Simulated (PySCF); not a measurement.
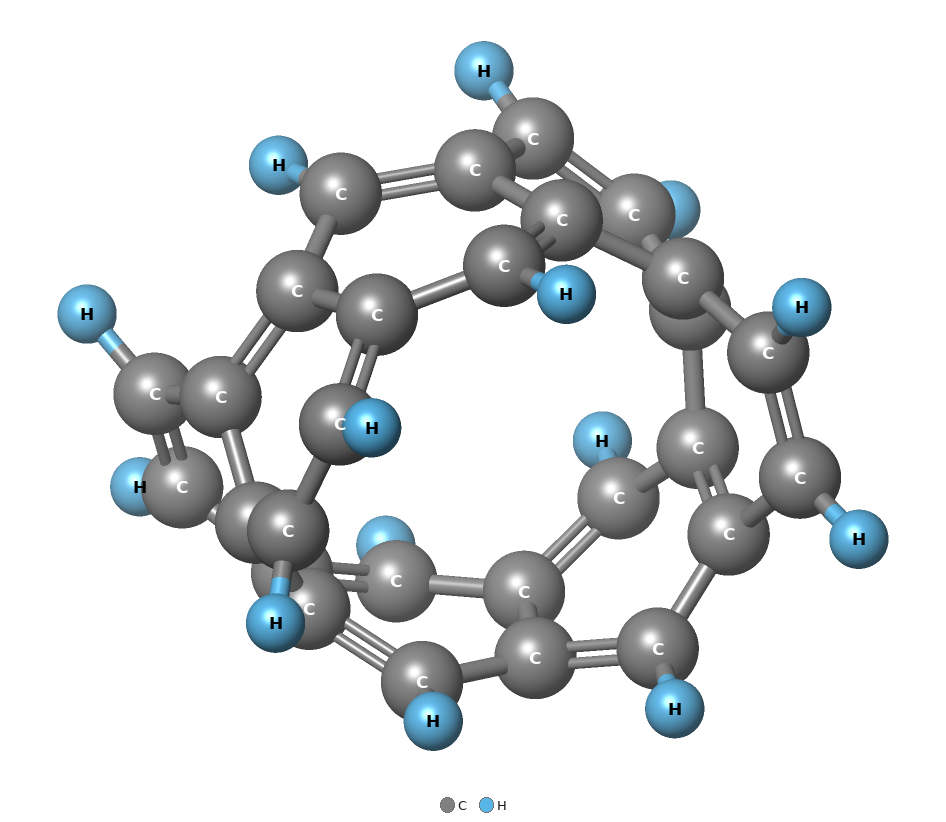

Computed geometry: GFN2-xTB optimisation. No frequency run is at hand to confirm it as a minimum. Method: B3LYP/6-31G*, gas phase (PySCF 2.14.0). Excitations: vertical, Tamm–Dancoff approximation.

Question: Estimate the mean static polarisability.

Answer: 267.5 bohr³.

Question: Estimate the LUMO energy (Kohn–Sham orbital).

Answer: −1.42 eV.

Question: Give the lowest vertical singlet excitation at this level.

Answer: 2.75 eV.

Question: Give the HOMO energy (Kohn–Sham orbital) at this level.

Answer: −4.76 eV.

Time and hardware: the PySCF run behind this (42 atoms in its input) took 1.9 min (wall time) on 2 threads of Intel Xeon Platinum 8223CL, with a peak memory of 1.6 GiB. The host was shared with other jobs, which can slow a run.
